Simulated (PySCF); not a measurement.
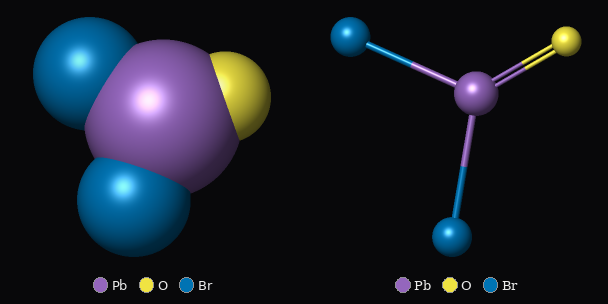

Both panels show the same species.

Identify the structure.

It has 4 atoms: 1 lead, 2 bromine and 1 oxygen (PbBr₂O). As SMILES it reads `[O]=[Pb]([Br])[Br]`. This geometry has C2v symmetry. All atoms lie on one plane. Coordination: 1 Pb trigonal planar.

More results for the same structure follow; atom numbers are the same in all pictures, views and colours differ. The geometry was computed by an optimisation with PBE0/def2-SVP with core potentials.

Geometry

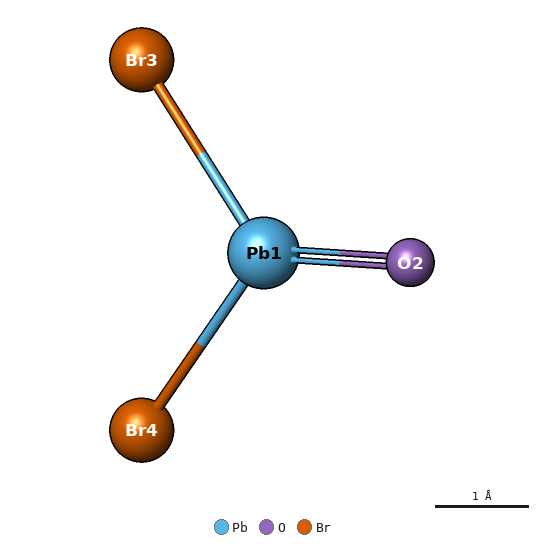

Estimate the angles O2–Pb1–Br3, Br3–Pb1–Br4.

| angle | degrees |
| --- | --- |
| O2–Pb1–Br3 | 128.7 |
| Br3–Pb1–Br4 | 102.7 |

Electronic properties

Method: RKS-based PBE0, Pb def2-SVP with ECP60, O def2-SVP, Br def2-SVP; scalar-relativistic core potentials; density fitting (PySCF 2.14.0).

Predict the main results.

- dipole moment: 1.68 D
- HOMO energy (Kohn–Sham orbital): −8.34 eV
- LUMO energy (Kohn–Sham orbital): −4.51 eV
- HOMO–LUMO gap: 3.83 eV
- mean static polarisability: 76.1 bohr³
- ideal-gas entropy at 298 K (rigid rotor, harmonic): 370.2 J/(mol K)
- harmonic zero-point energy: 8.4 kJ/mol

Vibrations

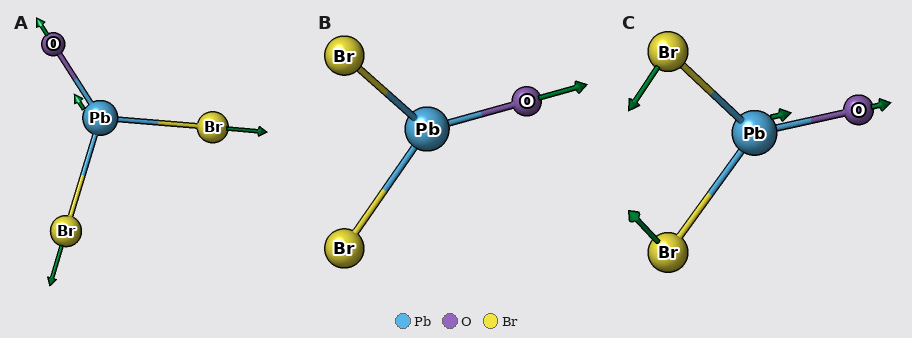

3 normal modes of one molecule or complex, as arrows. Harmonic vibrations computed with RKS-based PBE0, Pb def2-SVP with ECP60, O def2-SVP, Br def2-SVP; scalar-relativistic core potentials; density fitting (PySCF 2.14.0) at a stationary point of the same level.

Question: Match the panels to the wavenumbers 67 cm⁻¹, 219 cm⁻¹, 708 cm⁻¹.

Answer: A: 219 cm⁻¹, in-phase stretching of 2 Pb–Br bonds
B: 708 cm⁻¹, Pb–O stretching
C: 67 cm⁻¹, Br–Pb–Br bending

Charges

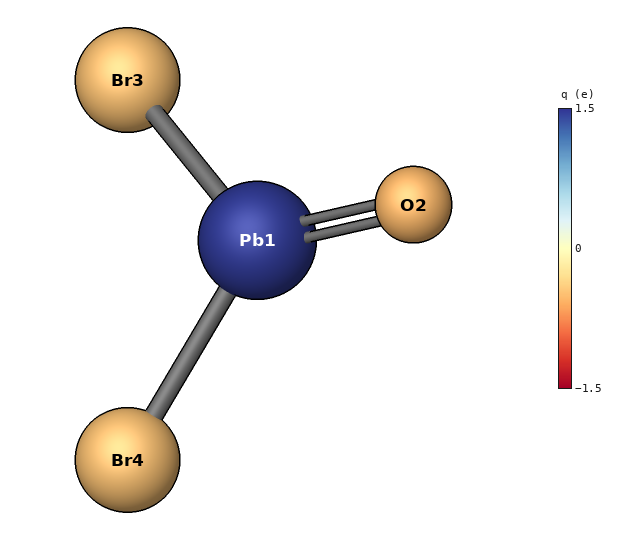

Atoms are coloured by their atomic polar tensor charges. Properties computed with RKS-based PBE0, Pb def2-SVP with ECP60, O def2-SVP, Br def2-SVP; scalar-relativistic core potentials; density fitting (PySCF 2.14.0).

Give the atomic polar tensor charges atom by atom.

```
atom  value (e)
 Pb1       1.45
  O2      −0.52
 Br3      −0.47
 Br4      −0.47
```

The PySCF run behind this (4 atoms in its input) took 42 s (wall time) on 4 threads (processor not recorded).
